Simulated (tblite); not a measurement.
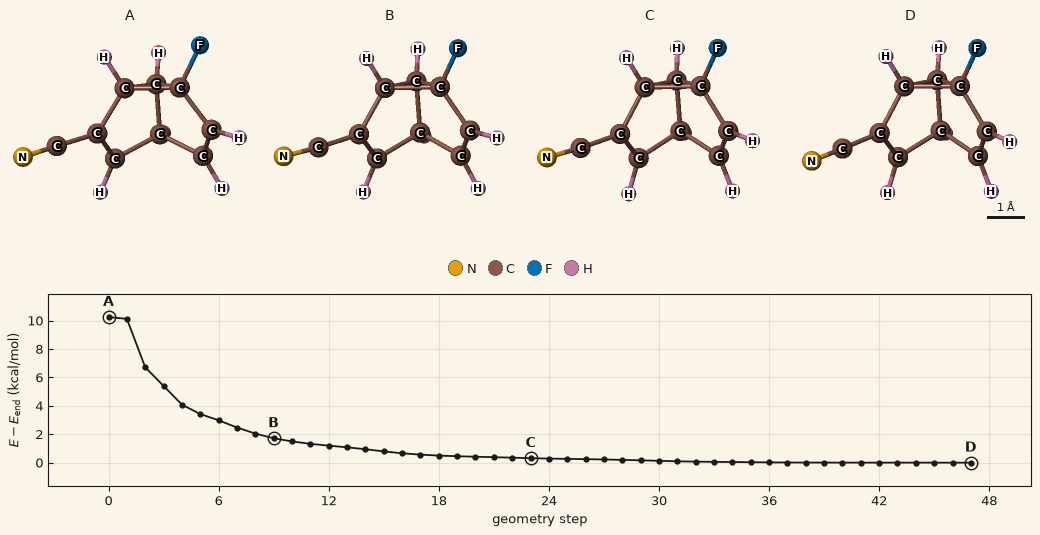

Frames of a relaxation of C9H6FN, marked on the history of the run. The picture is a ball-and-stick view, seen at a tilt.

All numbers below come from GFN2-xTB geometry optimisation, gas phase (tblite 0.8.0). 

Question: What happens along the run?

Answer: An H atom moves most after the best rigid fit: 0.32 Å. By element the largest moves are H 0.32 Å, N 0.30 Å, C 0.18 Å, F 0.16 Å. Some distances before and after: C–F 1.385 → 1.358 Å, C–C 1.496 → 1.470 Å, C–N 1.163 → 1.147 Å, C–C 1.536 → 1.551 Å. Bond angles that change, for instance: C–C–C 108.3° → 95.4°, F–C–C 115.6° → 122.1°, C–C–C 102.9° → 108.5°. The energy falls by 10.3 kcal/mol in 47 geometry steps. Cost: 0.38 s on 1 thread of AMD EPYC 7R13 Processor, with other jobs on the host. From step 0 to 9: the F atom moves most (0.15 Å), energy −8.53 kcal/mol. From step 9 to 23: an H atom moves most (0.18 Å), energy −1.40 kcal/mol. From step 23 to 47: the N atom moves most (0.20 Å), energy −0.32 kcal/mol.
